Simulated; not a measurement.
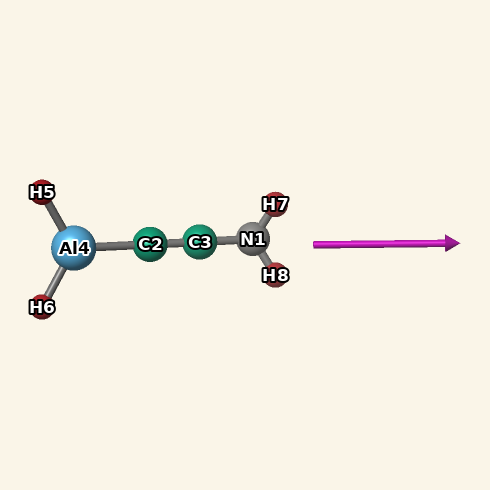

The arrow beside the molecule shows the direction of the dipole moment, from the negative to the positive end (its length means nothing). Computed geometry: PBE0-D4/def2-TZVP optimisation. No frequency run is at hand to confirm it as a minimum. Method: RKS PBE0-D4/def2-TZVP.

Question: How large is the dipole moment?

Answer: 3.47 D; it points from the side of H5, H6 to the side of H7, H8 (the outermost atoms at the two ends).

Timing: a run of the PBE0-D4/def2-TZVP calculation behind this (8 atoms in its input) took 23 s on 2 threads of Arm Neoverse V1. The host was shared with other jobs. The program was a development build.
